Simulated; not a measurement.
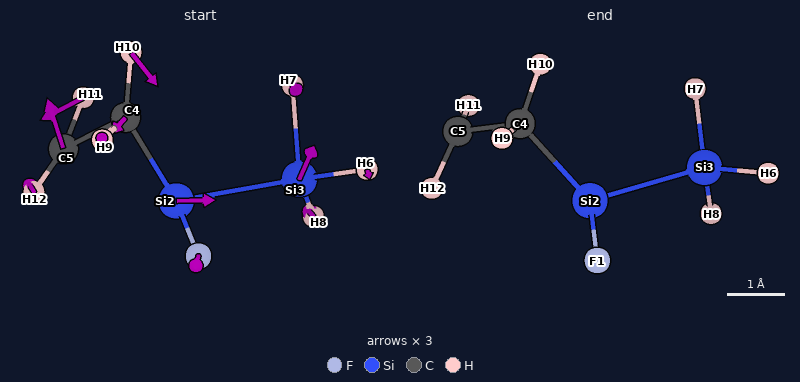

The structure of C$_{2}$H$_{7}$FSi$_{2}$ (multiplicity 3) before (left) and after (right) a relaxation, at one scale. The purple arrows give the displacements, magnified 3 times.

The picture is a ball-and-stick view, seen at a tilt.

Level of theory: UKS BHLYP/def2-SVP.

Input
```yaml
crystal:
  periodic: [false, false, false]
  atoms:
    - {symbol: F, position_ang: [-1.966990, -0.202041, 0.975764]}
    - {symbol: Si, position_ang: [-0.842644, -0.419856, 0.135815]}
    - {symbol: Si, position_ang: [0.876831, -0.972449, 1.862290]}
    - {symbol: C, position_ang: [-0.383345, 0.838877, -1.094883]}
    - {symbol: C, position_ang: [-0.627395, -0.359793, -2.099503]}
    - {symbol: H, position_ang: [0.772727, 0.147818, 3.112171]}
    - {symbol: H, position_ang: [2.091642, -0.040843, 1.197856]}
    - {symbol: H, position_ang: [0.859893, -1.891344, 2.200442]}
    - {symbol: H, position_ang: [-1.466734, 1.486679, -1.168396]}
    - {symbol: H, position_ang: [0.461366, 1.586963, -1.368289]}
    - {symbol: H, position_ang: [0.694862, -0.548871, -2.216502]}
    - {symbol: H, position_ang: [-1.515825, -0.646060, -2.300393]}
basis:
  gaussian: {orbitals: def2-SVP}
magnetization: {spin_polarized: true, initial_magnetization: 2}
hamiltonian: {xc: {name: BHLYP}}
relax: {f_tol: 0.001, max_steps: 3}
```

Run as
```bash
dft run in.yaml --threads 4 --pin off --events-out ev --progress --plain --max-ram 10444MiB
```

### What changed between the two?

The relaxation stopped without meeting its thresholds, so the last structure isn't shown to be converged. The input was poor on purpose: steps. Over 2 geometry steps the energy falls by 1069.4 kJ/mol. The largest force component goes from 34 to 2.1 eV/Å. The largest move after the best rigid fit is that of C5, 0.33 Å. Largest moves by element: C 0.33 Å, Si 0.32 Å, F 0.30 Å, H 0.30 Å. Among the contacts that change: Si2–C5 2.246 → 2.685 Å, Si3–H8 0.979 → 1.387 Å, C5–H11 1.341 → 1.050 Å, Si3–H6 1.682 → 1.457 Å. Among the angles between lasting bonds that change: H11–C5–H12 149.0° → 116.9°, C4–C5–H11 90.6° → 114.5°, Si2–C4–H10 142.1° → 118.2°.

Time and hardware: the run behind this (12 atoms in its input) lasted 10 s of wall time on 4 threads of Arm Neoverse V1. The host was shared, so the time is rough. The program was a development build.
